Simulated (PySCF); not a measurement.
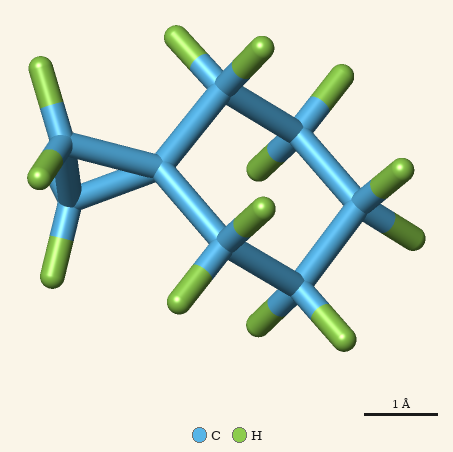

C₈H₁₄, before the relaxation. Style: stick. Shown at a tilt.

The start comes from GFN2-xTB. Its atoms were then displaced at random by about 0.01 Å.

Computed with PBE0-D3(BJ)/def2-SVP geometry optimisation, gas phase (PySCF 2.14.0, density-fitted response routines).

```xyz
22

C    -2.0026   -0.3156   -0.2008
C    -1.3666    1.0524   -0.4816
C    -0.1893    1.2636    0.4457
C     0.8509    0.1297    0.2985
C     0.1752   -1.2287    0.5413
C    -1.0182   -1.4158   -0.3855
C     1.8916    0.2344   -0.7492
C     2.2621    0.3446    0.6990
H    -2.8701   -0.4287   -0.8623
H    -2.4096   -0.3067    0.8281
H    -2.0928    1.8617   -0.3377
H    -1.0068    1.0831   -1.5079
H     0.2893    2.2278    0.2219
H    -0.5372    1.3060    1.4968
H    -0.1681   -1.2836    1.5902
H     0.9086   -2.0046    0.4082
H    -1.4879   -2.3718   -0.1839
H    -0.6704   -1.4220   -1.4110
H     1.9233    1.1261   -1.3465
H     2.1495   -0.6479   -1.2796
H     2.7627   -0.4841    1.1462
H     2.5413    1.2844    1.0836
```

### Where does the relaxation end?

The energy falls by 4.44 kcal/mol in 3 geometry steps. The atom that moves furthest after the best rigid fit is H12 (0.057 Å). By element the largest moves are H 0.057 Å, C 0.037 Å. Among the contacts that change: C8–H22 1.053 → 1.094 Å, C1–C6 1.488 → 1.526 Å, C7–H20 1.061 → 1.094 Å, C3–C4 1.546 → 1.515 Å. Among the angles between lasting bonds that change: C3–C4–C5 109.7° → 112.8°, C2–C1–H9 108.0° → 110.4°, C6–C1–H10 111.4° → 109.0°. Cost: 110 s on 1 thread of AMD EPYC, on a shared host.

Final geometry:

```xyz
22

C    -2.0273   -0.2931   -0.2174
C    -1.3750    1.0643   -0.4628
C    -0.1650    1.2706    0.4443
C     0.8209    0.1286    0.3080
C     0.1854   -1.2273    0.5390
C    -1.0220   -1.4307   -0.3715
C     1.8877    0.2358   -0.7476
C     2.2477    0.3417    0.7080
H    -2.8803   -0.4385   -0.9002
H    -2.4430   -0.3152    0.8070
H    -2.1065    1.8757   -0.3171
H    -1.0468    1.1231   -1.5158
H     0.3318    2.2282    0.2173
H    -0.4992    1.3317    1.4965
H    -0.1356   -1.2961    1.5951
H     0.9295   -2.0258    0.3867
H    -1.5024   -2.4003   -0.1624
H    -0.6775   -1.4702   -1.4203
H     1.9248    1.1443   -1.3559
H     2.1743   -0.6721   -1.2860
H     2.7823   -0.4934    1.1700
H     2.5310    1.3230    1.0985
```

The end point in the same view:

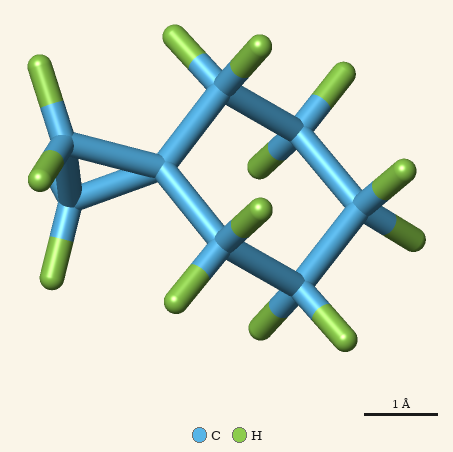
